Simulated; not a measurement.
# A defect in a wire: W wire along [111], 2 atoms a period, Zn in place of one W, part 2 of 4

Wanted: the relaxed defect and the transmission past it, beside the channels of the perfect wire.

DFT PBE, plane waves, PAW; relaxation of a wire's period (the session's first sound run).

So far. Step 2 (The relaxed wire): The cell's length comes to 2.558 Å with spin left out.

### Step 3. Bands of the perfect wire

This step: DFT PBE, plane waves, PAW; channels and complex bands of a perfect wire.

At the relaxed period the Bloch states of the perfect wire are found at each energy: those that move forward count the open channels, and those that decay describe how a disturbance dies away inside the wire itself. An energy step of 0.05 eV is too coarse for the program's thermal average, and saves time.

Input file input.yaml:

```yaml
crystal:
  lattice:
    - [9.042, 0.0, 0.0]
    - [0.0, 8.094, 0.0]
    - [0.0, 0.0, 2.5579195835]
  atoms:
    - { symbol: W, position: [0.403003987, 0.422960769, 0.003620954] }
    - { symbol: W, position: [0.596943867, 0.577057402, 0.663045713] }
kpoints:
  mp_grid: { grid: [1, 1, 32] }
scf:
  occupations: { method: fermi_dirac, width: 0.05 }
hamiltonian:
  xc: pbe
output:
  transmission:
    e_range: [-1.5, 1.5]
    de: 0.05
    kmesh: [1, 1]
    reduced_basis: true
    leads: [[0, 0]]
basis:
  ecutwfc: "340 eV"
```

Launch:

```
> dft run input.yaml --threads 8 --pin off --max-ram 16384MiB --backend cpu --events-out ev --progress --plain --runs-dir out
```

Numbers of over 12 decimals in the logs are rounded to 6 here.

Log:

```text
Warning: basis.ecutwfc = 340 eV is below the records' recommended 420 eV, and the density's cutoff is lower with it unless basis.ecutrho_ratio is high enough to keep the records' density cutoff: compare with a run at a higher cutoff
[...]
Crystal: 2 atoms, lattice volume = 187.204 Å³
Basis set: ecut = 340 eV, 2665 PW (Γ)
Bands: 18, of which v1, the nominal top of the filled ones, is band 14 counted from 1 (13 counted from 0)
Symmetry: 2 space group operations
[...]
k-points: 17 of 32
[...]
SCF iter   1: F=—  HF=-20761.861756 eV  |F-HF|=—  |Δ(HF+E_count)|=         —  Δρ=5.80e-3  dr2=7.24e-2  ethr=1.77e-3  ⟨swp⟩=5.6  Hψ=1486  notcnv=0
[...]
SCF iter   8: F=-20761.852600 eV  HF=-20761.852600 eV  |F-HF|=9.35e-9  |Δ(HF+E_count)|=   8.96e-8  Δρ=1.98e-6  dr2=9.71e-9  ethr=3.57e-10  ⟨swp⟩=4.5  Hψ=910  notcnv=0
SCF 1 converged in 8 iterations: F = -20761.852600 eV  dr2 = 9.71e-9
[...]
transmission: 3 of 18 steps passed
transmission: 6 of 18 steps passed
[...]
transmission: 18 of 18 steps passed
SCF converged after 8 iterations
Free energy (F): -20761.852600 eV
[...]
Internal energy: -20761.817199 eV  (E = F + TS)
E sigma→0 (E₀):  -20761.834899 eV
Entropy (-TS):   -0.035401 eV (-17.701 meV/atom)
Fermi energy:    0.488883 eV
[...]
--- Band table (eV; the first three rows and the last of 17) ---
  k-point 0: bands = [... 10 lower, -2.2373, -1.6574, -1.3005, -0.3445, 0.9236, 0.9822, 1.6007, 2.4505]
  k-point 1: bands = [... 10 lower, -2.2277, -1.6355, -1.2974, -0.3400, 0.9081, 0.9564, 1.5746, 2.4081]
  k-point 2: bands = [... 10 lower, -2.1997, -1.5719, -1.2896, -0.3290, 0.8545, 0.8844, 1.4983, 2.2764]
  k-point 16: bands = [... 10 lower, -2.6511, -2.2360, 0.7820, 0.9451, 1.4990, 1.7522, 2.6519, 2.8056]
--- Transmission ---
  basis      : 523 plane waves across, 3 finite elements along
  points     : 1, standing for a mesh of 1 x 1
  energies   : 61 from -1.500000 to 1.500000 eV about the Fermi level, 0.050000 eV apart; the leads are filled to 0.000000 eV, and channels, transmission and decay are at 0.000000 eV
  crystal 0  : W2, at the sites [0, 0], period 2.5579 Å: whole cells are its period
    offset         : up to 0.0000 Å between an atom of the period and one for which it stands
    channels       : 6.000000e0 a spin
    conductance    : none, the energies end too early or step too widely for 300 K: set another output.transmission.e_range or a lower de, or, where they end at an eighth of basis.ecutwfc, a higher one
```

Run time: 8.7 s. Hardware: 8 threads of Arm Neoverse V2, shared host; peak memory 0.84 GiB; 42 s of CPU time.

In the SCF lines HF is the Harris–Foulkes energy and dr2 the Hartree energy of the density residual, in eV; the loop may stop once dr2 is under the threshold and the program's other checks hold. Hψ counts applications of the Hamiltonian.

This step gave:

| Quantity | Value |
| --- | --- |
| energy at zero smearing | -20761.8349 eV |
| channels at the energy nearest the Fermi level, one spin | 6 |
| band gap | 0 eV |

The open channels of the lead, one spin by energy, zero at the Fermi level:

| energy (eV) | open channels of the lead, one spin |
| --- | --- |
| -1.5000 | 3 |
| -1.2500 | 3 |
| -1.0000 | 3 |
| -0.7500 | 4 |
| -0.5000 | 4 |
| -0.2500 | 4 |
| 0.0000 | 6 |
| 0.2500 | 8 |
| 0.5000 | 4 |
| 0.7500 | 4 |
| 1.0000 | 4 |
| 1.2500 | 4 |
| 1.5000 | 3 |

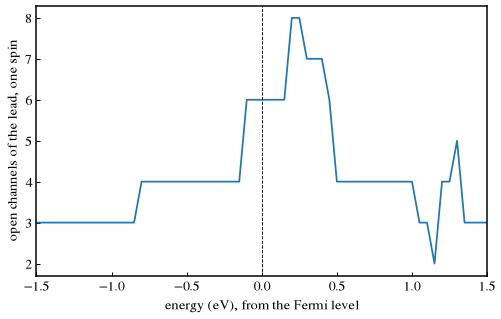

Open channels of the lead, one spin, plotted against energy.

The slowest values at each energy, most degenerate partners merged, listed up to 1.5 1/Å. Table of Im kz of the slowest decaying states by energy, zero at the Fermi level:

| energy (eV) | decay 1 (Å⁻¹) | decay 2 (Å⁻¹) | decay 3 (Å⁻¹) | decay 4 (Å⁻¹) |
| --- | --- | --- | --- | --- |
| -1.500 | 0.190 | 0.254 | 0.314 | 0.579 |
| -1.000 | 0.182 | 0.260 | 0.301 | 0.348 |
| -0.500 | 0.231 | 0.242 | 0.288 | 0.790 |
| 0.000 | 0.151 | 0.279 | 0.662 | 0.846 |
| 0.500 | 0.0396 | 0.0632 | 0.180 | 0.200 |
| 1.000 | 0.121 | 0.240 | 0.310 | 0.322 |
| 1.500 | 0.168 | 0.316 | 0.326 | 0.327 |

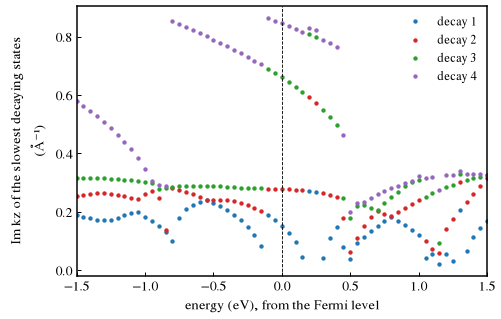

Im kz of the slowest decaying states against energy.

At the computed energy nearest the Fermi level there are 6 channels a spin.

### Step 4. Relaxation of the scattering region

This step: DFT PBE, plane waves, PAW; relaxation of a junction in a wire, ends held.

System of this step: W wire along [111], 2 atoms a period, Zn in place of one W. The cell holds 18 atoms: 17 W and 1 Zn. Cell: a = 9.042 Å, b = 8.094 Å, c = 23.021 Å, α = 90.0°, β = 90.0°, γ = 90.0°. Regions: held atoms, 12 atoms (12 W); free atoms, 6 atoms (5 W and 1 Zn). Vacuum lies along a and b. The structure's axis is c.

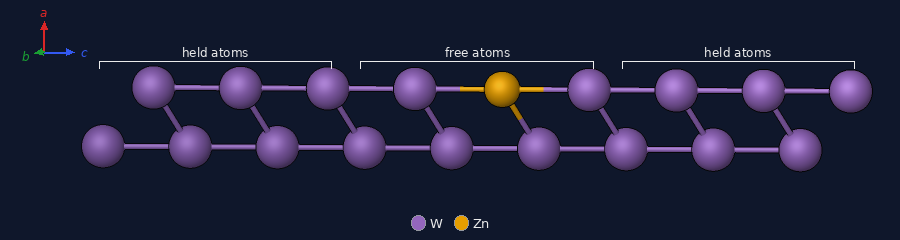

The cell of this step (tungsten purple, zinc orange).

6 atoms at the defect are free to relax, while 12 stay where the perfect wire has them, so that the ends still repeat as a lead. The cutoff is set under the files' recommended one to save time.

Input file input.yaml:

```yaml
crystal:
  lattice:
    - [9.042, 0.0, 0.0]
    - [0.0, 8.094, 0.0]
    - [0.0, 0.0, 23.0212762516]
  atoms:
    - { symbol: W, position: [0.403003987, 0.422960769, 0.000402328] }
    - { symbol: W, position: [0.596943867, 0.577057402, 0.073671746] }
    - { symbol: W, position: [0.403003987, 0.422960769, 0.111513439] }
    - { symbol: W, position: [0.596943867, 0.577057402, 0.184782857] }
    - { symbol: W, position: [0.403003987, 0.422960769, 0.22262455] }
    - { symbol: W, position: [0.596943867, 0.577057402, 0.295893968] }
    - { symbol: W, position: [0.403003987, 0.422960769, 0.333735662] }
    - { symbol: W, position: [0.596943867, 0.577057402, 0.407005079] }
    - { symbol: W, position: [0.403003987, 0.422960769, 0.444846773] }
    - { symbol: Zn, position: [0.596943867, 0.577057402, 0.51811619], spin: 0.3 }
    - { symbol: W, position: [0.403003987, 0.422960769, 0.555957884] }
    - { symbol: W, position: [0.596943867, 0.577057402, 0.629227301] }
    - { symbol: W, position: [0.403003987, 0.422960769, 0.667068995] }
    - { symbol: W, position: [0.596943867, 0.577057402, 0.740338413] }
    - { symbol: W, position: [0.403003987, 0.422960769, 0.778180106] }
    - { symbol: W, position: [0.596943867, 0.577057402, 0.851449524] }
    - { symbol: W, position: [0.403003987, 0.422960769, 0.889291217] }
    - { symbol: W, position: [0.596943867, 0.577057402, 0.962560635] }
magnetization:
  spin_polarized: true
kpoints:
  mp_grid: { grid: [1, 1, 1] }
scf:
  occupations: { method: fermi_dirac, width: 0.1 }
hamiltonian:
  xc: pbe
relax:
  constraints: [{ sites: [0, 1, 2, 3, 4, 5, 12, 13, 14, 15, 16, 17] }]
  f_tol: 0.07
  max_steps: 30
basis:
  ecutwfc: "340 eV"
```

Log:

```text
Warning: basis.ecutwfc = 340 eV is below the records' recommended 420 eV, and the density's cutoff is lower with it unless basis.ecutrho_ratio is high enough to keep the records' density cutoff: compare with a run at a higher cutoff
Engine: dft, aarch64-unknown-linux-gnu
Pseudopotentials: kind: paw
Pseudopotential: W, paw, valence charge 14, recommended cutoff 420 eV (normal), W.paw
Pseudopotential: Zn, paw, valence charge 12, recommended cutoff 420 eV (normal), Zn.paw
Functional definition: PBE
  parameter kappa = 0.804
  parameter beta = 0.066725
  exchange = pbe_x(kappa = kappa, mu = beta*pi^2/3)
  correlation = pbe_c(beta = beta)
Crystal: 18 atoms, lattice volume = 1684.834 Å³
Basis set: ecut = 340 eV, 24031 PW (Γ), exchange–correlation on 120×100×288 points (8 copies of the dense FFT grid, shifted against one another)
Bands: 151, of which v1, the nominal top of the filled ones, is band 125 counted from 1 (124 counted from 0)
Symmetry: 1 space group operations
Space group: P1 (ITA 1), of the structure as read, at distance tolerance 1.2e-4 Å
Magnetic group: BNS 1.1 (UNI 1), of the structure as read, at distance tolerance 1.2e-4 Å
k-points: 1
Non-local potential: W, projectors of the file, l = 0: 3, l = 1: 2, l = 2: 2, l = 3: 1
Non-local potential: Zn, projectors of the file, l = 0: 2, l = 1: 2, l = 2: 3, l = 3: 1
PAW form: soft (Blöchl's): semilocal exchange-correlation on the pseudo side does not see the compensation charge
PAW one-centre angular grid: W, 590 points (default); XC on 64 Gauss nodes
PAW one-centre angular grid: Zn, 590 points (default); XC on 64 Gauss nodes
Initial density: superposition of atomic densities (neutral atoms: chi_scale 0, normalization atom)
Starting moments: Σ|m| = 0.3 μB on 1 of 18 sites
Initial wavefunctions: pseudopotential atomic-orbital guess
Functional: x = pbe(κ = 0.804, μ = 0.219515), c = pbe(β = 0.066725)
SCF iter   1: F=—  HF=-179811.481913 eV  |F-HF|=—  |Δ(HF+E_count)|=         —  Δρ=1.98e-2 (↑1.98e-2 ↓1.87e-2)  dr2=7.57e1  dr2_m=1.54e-1  M=0.045 μB ∫|m|=0.062 μB  β_m=0.30  ethr=3.10e-3  ⟨swp⟩=8.0  Hψ=1203  notcnv=0
preconditioner: auto → LDOS  [metal: Δε(μ)=0.124 eV  Ē_g=3.944 eV  σ=0.100 eV  W_gap=0.30  n_scr=222 (ndim 8)  ℏωp=9.7 eV  f_vac=0.586  D(μ)=32.45/eV (n_scr^D=188)]
spin=Collinear: LDOS preconditioning applied to the charge; magnetization (m = ρ↑ − ρ↓) channel mixes plain (no charge-response kernel on spin).
SCF iter   2: F=—  HF=-179796.935631 eV  |F-HF|=—  |Δ(HF+E_count)|=    1.45e1  Δρ=1.04e-2 (↑1.04e-2 ↓9.66e-3)  dr2=1.69e1  dr2_m=8.11e-2  M=0.039 μB ∫|m|=0.051 μB  β_m=0.30  ethr=3.10e-3  ⟨swp⟩=3.0  Hψ=608  notcnv=0
[...]
relax step  30: F+E_penalty+E_count = -179795.64657490 eV  Δ(F+E_penalty+E_count) = -4.105e-3 eV  max|allowed force component| = 1.550e-1 eV/Å  Δτ_max = 0.2000 Å  (17 SCF iters, accepted)
Step failed. What follows is not a result of the run: it is the report of the last solve that finished, which converged after 17 SCF iterations.
Magnetization: -0.0505 μB (124.9748 up, 125.0252 down)
Absolute magnetization: 6.1102 μB (∫|ρ↑−ρ↓|, with the PAW one-centre terms)
Spin contamination: 1.2552 ħ² per cell (⟨S²⟩ above its minimum at these occupations)
Per-site moments (μB) at R_I (Å): [(-0.298570, 0.957649), (-0.317321, 0.957649), (0.282590, 0.957649), (0.214653, 0.957649), (-0.350620, 0.957649), (-0.039922, 0.934501), (0.015456, 0.934501), (-0.00583398, 0.970089), (0.00188442, 0.970089), (-0.00735458, 1.093402), (-0.00396172, 0.980062), (0.014764, 0.958064), (0.021492, 0.958064), (0.342713, 0.957649), (-0.229512, 0.957649), (-0.242292, 0.957649), (0.292900, 0.957649), (0.306521, 0.957649)]
Free energy (F): -179795.646575 eV
Harris-Foulkes:  -179795.646575 eV  (|F-HF|=8.24e-9)
Internal energy: -179794.693484 eV  (E = F + TS)
E sigma→0 (E₀):  -179795.170029 eV
Entropy (-TS):   -0.953091 eV (-52.950 meV/atom)
Fermi energy:    0.427825 eV
--- Per-component energies (eV) ---
  E_band       = -6593.583584
  E_kinetic    = 7703.006365
  E_local      = -61318.510685  (includes V_loc(G=0)·N_el)
  E_nonlocal   = 702.917993
  E_hartree    = 26430.680016
  E_xc         = -4601.807043
  E_vxc        = -4013.683933  (∫ρ·V_xc dr)
  E_paw        = -147401.496532  (= ΣΔE_a)
  E_vpaw       = -2528.669616  (= ΣTr[D̂ρ^β])
  E_aug_tail   = 0.000103  (compensation charges beyond the density's cutoff)
  E_ewald      = -1309.483701
  E_smearing   = -0.953091  (= −TS)
  E_closure    = -0.000000  (closes the sum)
  Σ components = -179795.646575   (vs F -179795.646575, Δ=0.00e0)
--- Forces (eV/Å), atoms counted from 1 ---
  atom   1  W     -0.24133530    -0.13654758     0.00052797
  atom   2  W      0.08826061    -0.01803826     0.26357903
  atom   3  W     -0.07877069    -0.05008810     0.13353076
  atom   4  W     -0.26295108    -0.13917835     0.12994191
  atom   5  W      0.83374586     0.74317474     1.03618280
  atom   6  W     -0.49656693    -0.56211546     0.66300623
  atom   7  W      0.13631809    -0.01424128     0.04053873
  atom   8  W     -0.15071972     0.06202991    -0.15016342
[...]
atom  15  W     -0.11040669    -0.03365730    -0.07766513
  atom  16  W      0.07217129     0.06372572     0.09447591
  atom  17  W      0.20684598    -0.01998429    -0.24394971
  atom  18  W      0.09359416     0.17303652    -0.13180557
  max |Σ_I F_I| component: 3.49e-5 eV/Å
--- Band table (eV) ---
  k-point 0 ↑: bands = [... 121 lower, 0.1805, 0.2108, 0.3651, 0.4250, 0.4508, 0.5301, 0.6058, 0.6847, ... 22 higher]
  k-point 0 ↓: bands = [... 121 lower, 0.1357, 0.2531, 0.3796, 0.4276, 0.4444, 0.5168, 0.6019, 0.6431, ... 22 higher]
End of that report.
Error: geometry relaxation did not converge after 30 steps: max|allowed force component| = 1.55e-1 eV/Å (threshold 7.0e-2). Raise `relax.max_steps` over both its present limit and 30, loosen `relax.f_tol`, or start from a geometry closer to equilibrium. Where this run's directory can be resumed (`checkpoint.write`), a resume goes on for up to `relax.max_steps` more
```

The job ended after 3.4 min (8 threads; peak memory 1.7 GiB).

No converged result was reached; the numbers in the log don't describe the system.

The program's message: “Error: geometry relaxation did not converge after 30 steps: max|allowed force component| = 1.55e-1 eV/Å (threshold 7.0e-2). Raise `relax.max_steps` over both its present limit and 30, loosen `relax.f_ …”

(Part 2 of 4 ends here.)

[Logs are printed without paths, hosts, clocks, repeated set-up lines and the standing remarks that a program may print on its own settings, such as how far it seeks lower states.]

[Hosts, paths, dates, database ids (printed as entryN), source tags and the programs' standing remarks are cut or masked in the printed files.]
